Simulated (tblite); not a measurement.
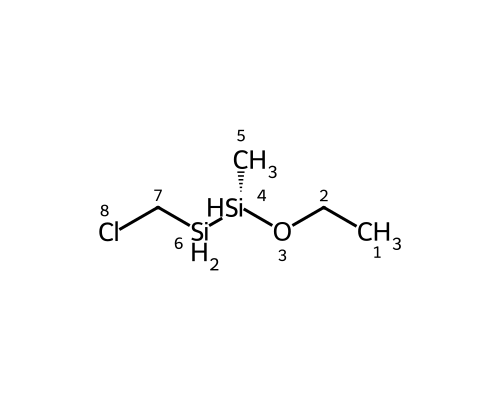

A structural formula, with wedges where it has stereocentres; small numbers name the atoms. The configuration is that of a computed structure (GFN2-xTB).

Q: What are the Cahn–Ingold–Prelog descriptors?

A: Si4: R.

Q: Write the isomeric SMILES.

A: CCO[Si@@H](C)[SiH2]CCl

The GFN2-xTB harmonic vibrations run behind this (21 atoms in its input) needed 2 s of wall time on one thread of Arm Neoverse N1, with a peak memory of 0.18 GiB. The host was shared, so the time is rough.
